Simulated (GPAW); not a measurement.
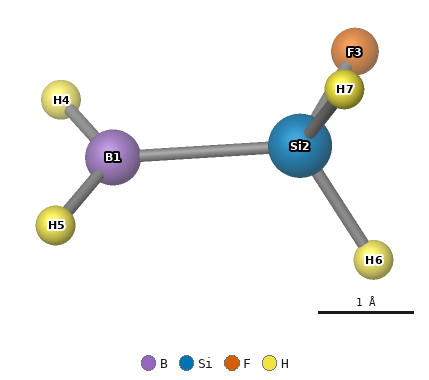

Figure 1. The structure (ball-and-stick view, seen at a tilt; atoms are numbered from 1 in the order of the input).

Property calculation, with input and output: BSiH4F

- system: BSiH4F, SMILES B[SiH2]F
- method: TPSS/real-space grid, RKS, dispersion D4, scalar-relativistic datasets (GPAW 26.7.0)

The atoms were displaced at random from an optimised geometry.

Input (bfh4si.py)
```python
import numpy as np
from ase.calculators.mixing import SumCalculator
from ase.io.zmatrix import parse_zmatrix
from ase.units import Debye
from dftd4.ase import DFTD4
from gpaw import GPAW
from gpaw.utilities.adjust_cell import adjust_cell

# Structure
zmat = """
B
Si 1 r2
F 2 r3 1 a3
H 1 r4 2 a4 3 d4
H 1 r5 4 a5 2 d5
H 2 r6 3 a6 1 d6
H 2 r7 6 a7 3 d7
"""
values = dict(r2=1.981688, r3=1.565356, a3=109.73578, r4=1.157876, a4=120.60572, d4=0.34301, r5=1.148622, a5=119.01836, d5=-176.95244, r6=1.454504, a6=101.38016, d6=124.60606, r7=1.481797, a7=109.10009, d7=-107.57524)
system = parse_zmatrix(zmat, defs=values)
adjust_cell(system, 4.5, h=0.18)

# Calculator
calc = GPAW(mode="fd",
            h=0.18,
            xc="TPSS",
            occupations={"name": "fermi-dirac", "width": 0.02},
            maxiter=60,
            txt="-")
system.calc = SumCalculator([DFTD4(method="TPSS"), calc])

energy = system.get_potential_energy()
print(f"Energy                  {energy:.5f} eV")
forces = system.get_forces()
print("Forces (eV/Ang)")
for symbol, f in zip(system.symbols, forces):
    print(f'{symbol:2} {f[0]:9.4f} {f[1]:9.4f} {f[2]:9.4f}')
dipole = calc.get_dipole_moment(system) / Debye
print(f"Dipole = {np.linalg.norm(dipole):.3f} D")
homo, lumo = calc.get_homo_lumo()
print(f"HOMO                    {homo:.3f} eV")
print(f"LUMO: {lumo:.3f} eV")
print(f"Gap = {lumo - homo:.3f} eV")
```

Hardware: 1 thread of Intel Xeon (Granite Rapids), 64 GiB of memory available, shared host.

Command:
```bash
python3 -u bfh4si.py | tee bfh4si.out
```

What the program printed
```
__  _  _
 | _ |_)|_||  |
 |__||  | ||/\| - 26.7.0

units:  Angstrom and eV
cores:  1
OpenMP: False

Versions:
  Python: 3.12.14
  ASE:    3.29.0
  Numpy:  2.5.5
  Scipy:  1.18.1
  Libxc:  7.0.0

        _gpaw.cpython-312-x86_64-linux-gnu.so

Input parameters:
  mode=FD(),
  h=0.18,
  maxiter=60,
  occupations=Occupations(name='fermi-dirac', width=0.02),
  xc=XC(name='TPSS')

Diagonalizing LCAO Hamiltonian
Converting LCAO to fd mode
        .-----------------------------.
       /|                             |
      / |                             |
     /  |                             |
    /   |                             |
   /    |                             |
  /     |                             |
 *      |                             |
 |      |                             |
 |      |                             |
 |      |       H      HF             |
 |      |      H B    Si              |
 |      |              H              |
 |      |                             |
 |      .-----------------------------.
 |     /                             /
 |    /                             /
 |   /                             /
 |  /                             /
 | /                             /
 |/                             /
 *-----------------------------*

Atoms  # Å, Bohr magnetons
|   | symbol |        x |        y |        z |    initial magnetic moments |
|---|--------|----------|----------|----------|-----------------------------|
| 0 |      B | 5.091243 | 5.518559 | 5.737807 | ( 0.0000,  0.0000,  0.0000) |
| 1 |     Si | 7.072931 | 5.518559 | 5.737807 | ( 0.0000,  0.0000,  0.0000) |
| 2 |      F | 7.601525 | 6.991966 | 5.737807 | ( 0.0000,  0.0000,  0.0000) |
| 3 |      H | 4.501736 | 6.515115 | 5.731841 | ( 0.0000,  0.0000,  0.0000) |
| 4 |      H | 4.511640 | 4.528034 | 5.690336 | ( 0.0000,  0.0000,  0.0000) |
| 5 |      H | 7.738264 | 4.974956 | 4.564176 | ( 0.0000,  0.0000,  0.0000) |
| 6 |      H | 7.700725 | 4.954616 | 6.955824 | ( 0.0000,  0.0000,  0.0000) |

Unit cell  # Å
| periodic |         x |         y |         z |   lengths |    angles |
|----------|-----------|-----------|-----------|-----------|-----------|
|       no | 12.240000 |  0.000000 |  0.000000 | 12.240000 | 90.000000 |
|       no |  0.000000 | 11.520000 |  0.000000 | 11.520000 | 90.000000 |
|       no |  0.000000 |  0.000000 | 11.520000 | 11.520000 | 90.000000 |

Number of symmetries: 1
Symmetry operations  # r_c * U_cc + t_c -> r_c
|   | kind |            matrix            |
|---|------|------------------------------|
| 0 |  E   |  1, 0, 0,  0, 1, 0,  0, 0, 1 |

BZ-sampling:
  Number of BZ points: 1
  Number of IBZ points: 1

  Monkhorst-Pack size: [1, 1, 1]
  Monkhorst-Pack shift: [0, 0, 0]

K-points  # in reciprocal-cell coordinates
|   |                                coordinates |     weight |
|---|--------------------------------------------|------------|
| 0 | (  0.00000000,   0.00000000,   0.00000000) | 1.00000000 |

Uniform wave function grid shape: (np.int64(67), np.int64(63), np.int64(63))
Spin-components: 1 (collinear spins)
Bands:           15
Projectors:      27
Spin-degeneracy: 2
Datatype:        float64

  Storage: CPU
  Wave functions: 31_910_760 bytes (31_910_760 per core)

Parallelization:
  kpt:    1
  domain: 1
  band:   1

Density:
  Valence electrons: 18.0
  Components: 1
  Grid points: [68 64 64]
  Charge: 0.0  # |e|

Potential:
  Grid points: [68 64 64]

species:
  B:
    name:    Boron
    Z:       5.0
    valence: 3
    core:    2
    charge:  0.0  # [|e|]
    file:    B.PBE.gz
    compensation charges:
      type: gauss
      rc: 0.20  # [Å]
      lmax: 2
    cutoffs:
      filter: 1.14  # [Å]
      core: 1.38  # [Å]
    projectors
    | kind |    occ | energy [eV] | rcut [Å] |
    |------|--------|-------------|----------|
    |   2s |  2.000 |      -9.443 |    0.635 |
    |   2p |  1.000 |      -3.606 |    0.635 |
    |    s |        |      17.768 |    0.635 |
    |    p |        |      23.605 |    0.635 |
    |    d |        |       0.000 |    0.635 |

    Using partial waves for B as LCAO basis

  Si:
    name:    Silicon
    Z:       14.0
    valence: 4
    core:    10
    charge:  0.0  # [|e|]
    file:    Si.PBE.gz
    compensation charges:
      type: gauss
      rc: 0.33  # [Å]
      lmax: 2
    cutoffs:
      filter: 1.86  # [Å]
      core: 2.06  # [Å]
    projectors
    | kind |    occ | energy [eV] | rcut [Å] |
    |------|--------|-------------|----------|
    |   3s |  2.000 |     -10.812 |    1.058 |
    |   3p |  2.000 |      -4.081 |    1.058 |
    |    s |        |      16.399 |    1.058 |
    |    p |        |      23.130 |    1.058 |
    |    d |        |       0.000 |    1.058 |

    Using partial waves for Si as LCAO basis

  F:
    name:    Fluorine
    Z:       9.0
    valence: 7
    core:    2
    charge:  0.0  # [|e|]
    file:    F.PBE.gz
    compensation charges:
      type: gauss
      rc: 0.20  # [Å]
      lmax: 2
    cutoffs:
      filter: 1.14  # [Å]
      core: 0.74  # [Å]
    projectors
    | kind |    occ | energy [eV] | rcut [Å] |
    |------|--------|-------------|----------|
    |   2s |  2.000 |     -29.898 |    0.635 |
    |   2p |  5.000 |     -11.110 |    0.635 |
    |    s |        |      -2.687 |    0.635 |
    |    p |        |      16.102 |    0.635 |
    |    d |        |       0.000 |    0.635 |

    Using partial waves for F as LCAO basis

  H:
    name:    Hydrogen
    Z:       1.0
    valence: 1
    core:    0
    charge:  0.0  # [|e|]
    file:    H.PBE.gz
    compensation charges:
      type: gauss
      rc: 0.15  # [Å]
      lmax: 2
    cutoffs:
      filter: 0.85  # [Å]
      core: 0.53  # [Å]
    projectors
    | kind |    occ | energy [eV] | rcut [Å] |
    |------|--------|-------------|----------|
    |   1s |  1.000 |      -6.494 |    0.476 |
    |    s |        |      20.717 |    0.476 |
    |    p |        |       0.000 |    0.476 |

    Using partial waves for H as LCAO basis

Reference energy: -11319.875252  # eV

eigensolver:
  PPCG
  Converge bands: occupied
  niter=2

density mixing:
  MSR1-Mixer
  Pratt-step length: 0.05
  Maximum mixing coefficient: 0.75
  Old densities: 10
  SVD Regularization: 0.005
  Good broyden scale: 1.0
  Trust region scale: 1.0
  Backstep threshold: 4.0
  History deletion threshold: 6.0
  Fourier metric: weight=20.0, sigma=0.015

occupation numbers:
  Fermi-Dirac:
    width: 0.0200  # eV

FastPoissonSolver using
    Stencil: 6*3+1=19 point O(h^6) finite-difference Laplacian
    FFT axes: []
    FST axes: [np.int64(1), np.int64(2), np.int64(0)]

xc functional:
  name: TPSS with 2 nearest neighbor stencil
interpolation: tri-quintic # 5. degree polynomial

Initialization done in: 4.291 s

convergence criteria:
- Maximum [total energy] change in last 3 cyles: 0.0005 eV / valence electron
- Maximum integral of absolute [dens]ity change: 0.0001 electrons / valence electron
- Maximum integral of absolute [eigenst]ate change: 4e-08 eV^2 / valence electron
maximum number of iterations: 60

SCF iterations
|iter     |     time |      energy | eigst |  dens |
|---------|----------|-------------|-------|-------|
|iter:   1| 00:00:05 |   49.737702 | +2.40 |       |
|iter:   2| 00:00:09 |   34.851562 | +2.00 | -0.28 |
|iter:   3| 00:00:13 |  -52.718308 | +3.01 | -0.38 |
|iter:   4| 00:00:16 |  -52.601405 | +1.71 | -0.54 |
|iter:   5| 00:00:20 |  -41.937009 | +1.01 | -0.60 |
|iter:   6| 00:00:24 |  -40.978496 | +1.28 | -0.73 |
|iter:   7| 00:00:27 |  -39.657607 | +0.36 | -0.70 |
|iter:   8| 00:00:31 |  -39.037579 | +0.16 | -0.92 |
|iter:   9| 00:00:34 |  -39.037438 | -0.82 | -1.36 |
|iter:  10| 00:00:38 |  -39.001895 | -0.82 | -1.52 |
|iter:  11| 00:00:42 |  -39.003593 | -1.71 | -2.26 |
|iter:  12| 00:00:45 |  -39.003471c| -2.29 | -2.51 |
|iter:  13| 00:00:49 |  -39.003121c| -2.85 | -3.07 |
|iter:  14| 00:00:53 |  -39.003168c| -3.87 | -3.38 |
|iter:  15| 00:00:56 |  -39.003120c| -4.82 | -3.82 |
|iter:  16| 00:01:00 |  -39.003099c| -5.60 | -4.36c|
|iter:  17| 00:01:03 |  -39.003089c| -6.37 | -4.77c|
|iter:  18| 00:01:07 |  -39.003090c| -7.01 | -5.30c|
|iter:  19| 00:01:10 |  -39.003090c| -7.68c| -5.71c|

Converged in 19 steps
SCF loop duration: 66.429 s (3.496 s/step)
Energy contributions relative to reference atoms: (reference = -11319.875252)

Energy contributions:
  Kinetic:          41.366116
  Coulomb:         -40.572331
  Zero:              0.153213
  External:          0.000000
  Xc:              -39.950088
  Entropy:          -0.000000
  Spinorbit:         0.000000
  ----------------------------
  Free energy:     -39.003090
  Extrapolated:    -39.003090

dipole moment: (-0.218752, -0.237054, -0.004240)  # |e|*Ang

Fermi level: -6.798
Eigenvalues  # (at kpt = [0.000, 0.000, 0.000])
| band index |      eig [eV] | occ [0-2] |
|------------|---------------|-----------|
|          0 |       -30.260 |     2.000 |
|          1 |       -14.349 |     2.000 |
|          2 |       -12.729 |     2.000 |
|          3 |       -10.957 |     2.000 |
|          4 |       -10.804 |     2.000 |
|          5 |       -10.297 |     2.000 |
|          6 |        -9.241 |     2.000 |
|          7 |        -8.303 |     2.000 |
|          8 |        -7.429 |     2.000 |
|          9 |        -3.547 |     0.000 |
|         10 |        -0.708 |     0.000 |
|         11 |         0.105 |     0.000 |
|         12 |         0.523 |     0.000 |
|         13 |         0.926 |     0.000 |
|         14 |         1.007 |     0.000 |

Gap: 3.882 eV
Transition (v -> c):
  (s=0, k=0, n=8, [0.00, 0.00, 0.00]) -> (s=0, k=0, n=9, [0.00, 0.00, 0.00])
No difference between direct/indirect transitions
vacuum-level: 0.000  # V
Energy                  -39.13035 eV

Forces  # eV/Ang
|        x |        y |        z |
|----------|----------|----------|
|  0.66077 | -0.07746 | -0.14209 |  # B    0
| -0.13889 | -1.38728 |  0.46349 |  # Si   1
|  0.88266 |  2.71838 |  0.08565 |  # F    2
| -0.49056 |  0.76032 |  0.08381 |  # H    3
| -0.69978 | -0.97480 |  0.03707 |  # H    4
|  0.01451 | -0.61583 | -0.51483 |  # H    5
| -0.16760 | -0.37388 |  0.10409 |  # H    6

Force computation time: 0.051  # s
Forces (eV/Ang)
B     0.6683   -0.0757   -0.1420
Si   -0.1433   -1.3821    0.4624
F     0.8750    2.7126    0.0857
H    -0.4865    0.7594    0.0838
H    -0.6958   -0.9734    0.0371
H     0.0125   -0.6165   -0.5149
H    -0.1691   -0.3749    0.1051
Dipole = 1.549 D
HOMO                    -7.429 eV
LUMO: -3.547 eV
Gap = 3.882 eV
```

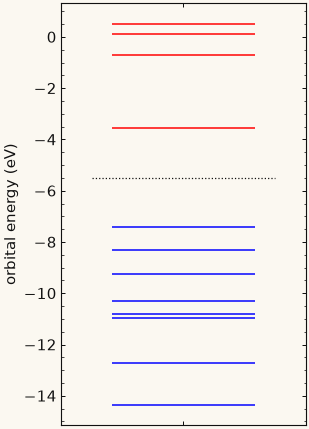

Figure 2. Orbital energies near the frontier; the dotted line parts filled from empty levels, and levels within 0.02 eV of each other stand side by side. Highest filled −7.43 eV, lowest empty −3.55 eV, 3.88 eV apart.

Results in brief

| quantity | value |
| --- | --- |
| outcome | converged |
| energy relative to the program's reference atoms | −39.1303 eV |
| dispersion energy | −0.004677 hartree |
| largest force | 2.852 eV/Å |
| HOMO | −7.43 eV |
| LUMO | −3.55 eV |
| dipole moment | 1.55 D |
| wall time | 71 s |
| peak memory | 0.76 GiB |

Notes

The record of the run, not the program, notes: meta-GGA on a real-space grid: check the state.
